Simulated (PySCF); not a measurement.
# C2H10N2Si: geometry relaxation

The run: geometry relaxation of C2H10N2Si, SMILES CCN[SiH2]N. Method and program: PBE0-D3(BJ)/def2-SVP geometry optimisation, gas phase (PySCF 2.14.0).

It belongs to a series of runs on one base structure; here: constitutional isomer.

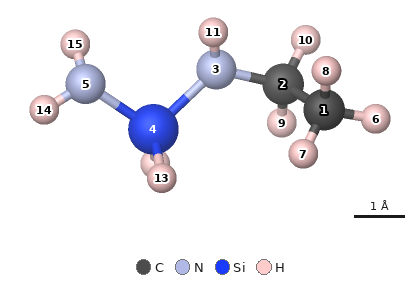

Figure 1. The starting structure (ball-and-stick view, seen at a tilt; atoms are numbered from 1 in the order of the input). Bond lengths as drawn: C–C 1.53 Å, C–H 1.06 to 1.11 Å, C–N 1.43 Å, H–N 0.99 to 1.00 Å, H–Si 1.47 to 1.48 Å and N–Si 1.70 to 1.76 Å.

### Input
```
{"job": {"xc": "PBE0", "basis": "def2-SVP", "d3": "d3bj", "grid": 1, "shake": 0.01, "kind": "geom"}, "charge": 0, "multiplicity": 1}
C     -2.104140    -0.483350    -0.498310
C     -1.255420     0.669840     0.033140
N      0.083600     0.638240    -0.464480
Si     1.352790    -0.365360     0.217020
N      2.708130     0.024470    -0.730060
H     -3.134390    -0.380730    -0.098710
H     -1.688920    -1.420090    -0.222990
H     -2.167770    -0.402590    -1.593110
H     -1.208630     0.615670     1.143690
H     -1.703990     1.635690    -0.221900
H      0.128440     0.767310    -1.448020
H      1.346160    -0.023920     1.657780
H      1.165020    -1.815270     0.059240
H      3.539070    -0.475060    -0.514350
H      2.924710     0.997780    -0.831830
```

The first line tells a small driver script what to run in PySCF; the rest is the geometry in Å.

Machine: 1 CPU thread, shared host.

Launched with:
```bash
OMP_NUM_THREADS=1 python <driver script> task.json out
```

### Log
```
step   0  E = -480.69088557  max force = 0.038188
step   1  E = -480.69751361  max force = 0.007109
step   2  E = -480.69798154  max force = 0.002305
step   3  E = -480.69830096  max force = 0.005180
step   4  E = -480.69861209  max force = 0.005259
step   5  E = -480.69884495  max force = 0.001735
step   6  E = -480.69893535  max force = 0.001068
step   7  E = -480.69894829  max force = 0.000651
step   8  E = -480.69895455  max force = 0.000238
optimisation converged
```

### Trajectory as extended XYZ (Å, eV, eV/Å), 7 of the 9 frames kept, from step=0 to step=8
```
15
Properties=species:S:1:pos:R:3:forces:R:3 step=0 energy=-13080.26524
C    -2.1041   -0.4834   -0.4983   -1.0789   1.9637  -0.0503
C    -1.2554    0.6698    0.0331    0.0260  -0.5212   0.3996
N     0.0836    0.6382   -0.4645    0.9480  -0.3767   1.1361
Si    1.3528   -0.3654    0.2170   -1.4195   0.8140  -0.4057
N     2.7081    0.0245   -0.7301   -0.0053   0.1290  -0.3410
H    -3.1344   -0.3807   -0.0987    0.1685  -0.2921  -0.1271
H    -1.6889   -1.4201   -0.2230    0.4914  -1.3171   0.3237
H    -2.1678   -0.4026   -1.5931    0.0006  -0.1914  -0.0832
H    -1.2086    0.6157    1.1437   -0.1186   0.1065  -0.2487
H    -1.7040    1.6357   -0.2219   -0.3291   0.2324   0.0325
H     0.1284    0.7673   -1.4480    0.1207   0.0752  -1.1301
H     1.3462   -0.0239    1.6578    0.0475  -0.0510   0.4151
H     1.1650   -1.8153    0.0592    0.0351  -0.6163   0.1343
H     3.5391   -0.4751   -0.5143    0.9916  -0.5996   0.0031
H     2.9247    0.9978   -0.8318    0.1221   0.6445  -0.0584
15
Properties=species:S:1:pos:R:3:forces:R:3 step=1 energy=-13080.44560
C    -2.1896   -0.4781   -0.4605    0.2596  -0.3656   0.0882
C    -1.2646    0.6485   -0.0256   -0.0384   0.1730   0.0556
N     0.0787    0.5672   -0.5547    0.0985  -0.0793  -0.0971
Si    1.3725   -0.3155    0.1906   -0.1135  -0.0578   0.0200
N     2.8045    0.1129   -0.6826    0.1071   0.1456   0.0961
H    -3.1863   -0.3853   -0.0073   -0.0822   0.0315   0.0269
H    -1.7690   -1.4652   -0.1709   -0.1399   0.2707  -0.0773
H    -2.3115   -0.4811   -1.5537   -0.0301  -0.0157  -0.0697
H    -1.1983    0.6660    1.0770    0.0081  -0.0017  -0.0299
H    -1.7230    1.6172   -0.3069    0.0601  -0.0329   0.0277
H     0.1220    0.6404   -1.5713    0.0003  -0.0445   0.1838
H     1.3237    0.0151    1.6591   -0.0809   0.0794  -0.0695
H     1.3001   -1.8160    0.1372    0.0671  -0.0073  -0.0593
H     3.6477   -0.4320   -0.5212   -0.1116  -0.0099  -0.0805
H     3.0393    1.1028   -0.7129   -0.0042  -0.0857  -0.0149
15
Properties=species:S:1:pos:R:3:forces:R:3 step=3 energy=-13080.46703
C    -2.1997   -0.4697   -0.4338   -0.1876   0.2664  -0.0748
C    -1.2453    0.6525   -0.0430   -0.0081   0.0035  -0.0830
N     0.0886    0.5199   -0.5814   -0.0687  -0.0633   0.0924
Si    1.3661   -0.3537    0.1755    0.1718   0.0248  -0.0436
N     2.8059    0.1596   -0.6363   -0.0440  -0.0116   0.1153
H    -3.1963   -0.3194    0.0165    0.0527  -0.0190  -0.0356
H    -1.8203   -1.4421   -0.1050    0.0921  -0.2059   0.0851
H    -2.3327   -0.5178   -1.5287    0.0244   0.0144   0.0555
H    -1.1677    0.7000    1.0564    0.0158  -0.0090   0.0171
H    -1.6695    1.6251   -0.3485   -0.0639   0.0242  -0.0133
H     0.1421    0.5820   -1.5915   -0.0663   0.0165  -0.1152
H     1.2102   -0.0376    1.6347   -0.0024  -0.0339   0.0369
H     1.3878   -1.8519    0.0538    0.0116   0.0053   0.0135
H     3.6458   -0.3983   -0.5426    0.0486  -0.0526  -0.0481
H     3.0313    1.1482   -0.6299    0.0239   0.0402  -0.0023
15
Properties=species:S:1:pos:R:3:forces:R:3 step=4 energy=-13080.47549
C    -2.2289   -0.4556   -0.4177   -0.1743   0.2704  -0.1005
C    -1.2471    0.6530   -0.0596    0.0699  -0.0566   0.0326
N     0.0867    0.4709   -0.5855   -0.0725  -0.0751  -0.0090
Si    1.3856   -0.3793    0.1672    0.0977   0.0909  -0.0396
N     2.8227    0.1970   -0.6046   -0.0799  -0.0168   0.1065
H    -3.2254   -0.2586    0.0137    0.0494  -0.0207  -0.0176
H    -1.8810   -1.4241   -0.0463    0.0839  -0.2134   0.0832
H    -2.3535   -0.5398   -1.5109    0.0308  -0.0017   0.0375
H    -1.1724    0.7306    1.0383    0.0061   0.0024   0.0190
H    -1.6473    1.6251   -0.3970   -0.0354   0.0309  -0.0183
H     0.1386    0.5262   -1.5963   -0.0304   0.0269  -0.1177
H     1.1841   -0.1018    1.6289    0.0204  -0.0448   0.0342
H     1.4796   -1.8700    0.0019   -0.0316   0.0000   0.0230
H     3.6655   -0.3630   -0.5703    0.0384  -0.0373  -0.0273
H     3.0392    1.1862   -0.5656    0.0277   0.0449  -0.0060
15
Properties=species:S:1:pos:R:3:forces:R:3 step=5 energy=-13080.48183
C    -2.2424   -0.4496   -0.3985   -0.0563   0.0892  -0.0298
C    -1.2426    0.6527   -0.0736    0.0425  -0.0183   0.0393
N     0.0818    0.4466   -0.6134   -0.0175  -0.0831  -0.0432
Si    1.3892   -0.3871    0.1485    0.0356   0.0834  -0.0514
N     2.8377    0.2236   -0.5688   -0.0347  -0.0003   0.0767
H    -3.2328   -0.2300    0.0330    0.0142  -0.0100   0.0033
H    -1.9029   -1.4181   -0.0039    0.0201  -0.0542   0.0166
H    -2.3729   -0.5577   -1.4879    0.0212  -0.0109   0.0066
H    -1.1514    0.7501    1.0219   -0.0056   0.0014   0.0016
H    -1.6387    1.6226   -0.4254   -0.0115   0.0103  -0.0009
H     0.1231    0.4994   -1.6266   -0.0117   0.0184  -0.0206
H     1.1477   -0.1490    1.6118    0.0195  -0.0182   0.0114
H     1.5147   -1.8715   -0.0460   -0.0317  -0.0044   0.0112
H     3.6758   -0.3453   -0.5757    0.0046  -0.0099  -0.0097
H     3.0601    1.2102   -0.4992    0.0116   0.0064  -0.0111
15
Properties=species:S:1:pos:R:3:forces:R:3 step=7 energy=-13080.48464
C    -2.2539   -0.4460   -0.3798    0.0140  -0.0243   0.0085
C    -1.2366    0.6482   -0.0843   -0.0047   0.0174  -0.0005
N     0.0744    0.4206   -0.6473   -0.0006  -0.0335  -0.0102
Si    1.3912   -0.3872    0.1250   -0.0066   0.0097  -0.0030
N     2.8538    0.2489   -0.5312    0.0151   0.0020   0.0129
H    -3.2367   -0.2098    0.0583   -0.0045   0.0018   0.0017
H    -1.9198   -1.4140    0.0277   -0.0071   0.0207  -0.0090
H    -2.3922   -0.5729   -1.4658   -0.0016  -0.0016  -0.0035
H    -1.1251    0.7580    1.0080   -0.0010  -0.0044  -0.0014
H    -1.6309    1.6181   -0.4407    0.0038  -0.0007   0.0061
H     0.1010    0.4752   -1.6612    0.0030   0.0070   0.0148
H     1.1179   -0.1793    1.5875    0.0025   0.0067  -0.0025
H     1.5343   -1.8672   -0.0889   -0.0016   0.0003  -0.0047
H     3.6857   -0.3277   -0.5706   -0.0059   0.0021  -0.0005
H     3.0832    1.2320   -0.4404   -0.0049  -0.0033  -0.0085
15
Properties=species:S:1:pos:R:3:forces:R:3 step=8 energy=-13080.48481
C    -2.2584   -0.4452   -0.3797    0.0041  -0.0055  -0.0006
C    -1.2360    0.6444   -0.0845   -0.0018   0.0088  -0.0029
N     0.0729    0.4105   -0.6500   -0.0086  -0.0122  -0.0019
Si    1.3940   -0.3865    0.1243   -0.0013  -0.0007   0.0110
N     2.8565    0.2540   -0.5266    0.0075  -0.0018  -0.0008
H    -3.2401   -0.2047    0.0589   -0.0008   0.0012  -0.0017
H    -1.9285   -1.4141    0.0272    0.0003   0.0016   0.0008
H    -2.3974   -0.5719   -1.4657   -0.0032   0.0024   0.0004
H    -1.1224    0.7522    1.0077    0.0007  -0.0045   0.0009
H    -1.6263    1.6166   -0.4388    0.0006   0.0014   0.0025
H     0.0982    0.4670   -1.6635    0.0050   0.0037   0.0006
H     1.1185   -0.1759    1.5860   -0.0014   0.0022  -0.0011
H     1.5429   -1.8661   -0.0882    0.0032   0.0012  -0.0016
H     3.6888   -0.3214   -0.5698    0.0000   0.0011  -0.0011
H     3.0835    1.2379   -0.4411   -0.0040   0.0010  -0.0044
```

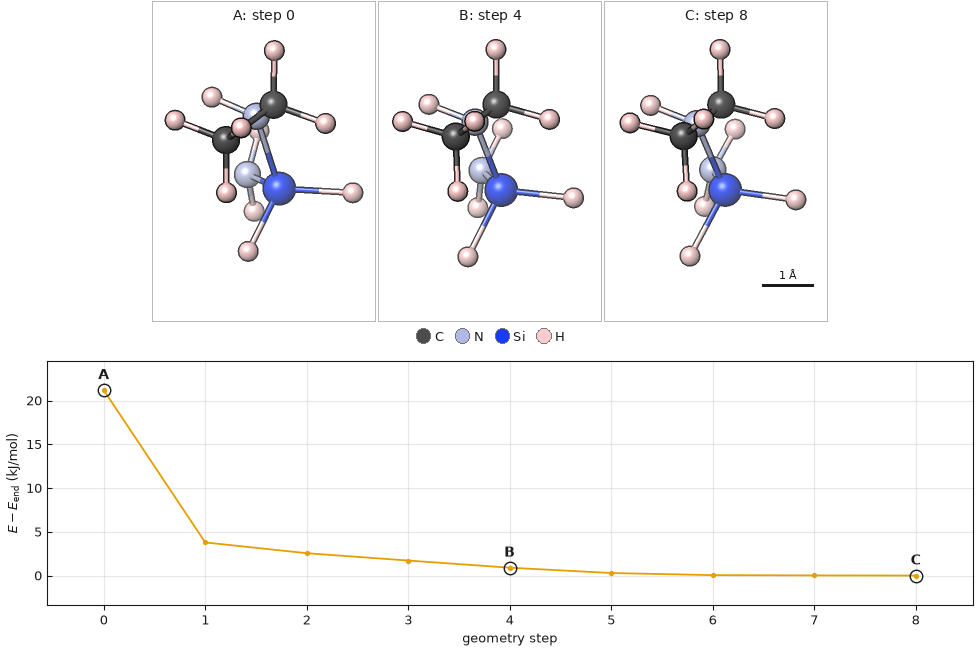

Figure 2. Frames of the relaxation (ball-and-stick view, seen at an oblique angle) above the curves, on which the letters mark them (steps are counted from 0).

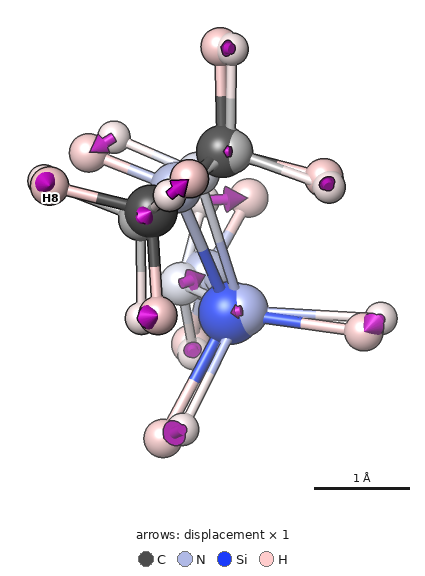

Figure 3. Start (faint) and end (solid) with the displacements as pink arrows, at true length (ball-and-stick view, seen at an oblique angle). The two geometries are laid on each other by the best rigid fit. The atom that moves furthest after the best rigid fit is H15 (0.50 Å). By element the largest moves are H 0.50 Å, N 0.32 Å, C 0.21 Å, Si 0.13 Å. Among the contacts that change: C1–H7 1.061 → 1.101 Å, Si4–H13 1.471 → 1.502 Å, N3–Si4 1.756 → 1.726 Å, Si4–N5 1.699 → 1.724 Å. Among the angles that change: N3–Si4–N5 103.2° → 108.0°, Si4–N5–H14 115.5° → 120.1°, Si4–N5–H15 116.9° → 121.3°. Over 8 geometry steps the energy falls by 21.2 kJ/mol. The largest force component goes from 2 to 0.012 eV/Å. (Atoms are counted from 1 in the order of the input.)

### Summary

```json
{"quantity": "outcome", "value": "converged"}
{"quantity": "total energy", "value": "−480.698955 hartree"}
{"quantity": "dipole moment", "value": "1.05 D"}
{"quantity": "point group", "value": "C1"}
{"quantity": "wall time", "value": "53 s"}
{"quantity": "peak memory", "value": "0.52 GiB"}
```

Hardware used: one thread of Arm Neoverse V1. The machine was shared with other jobs.
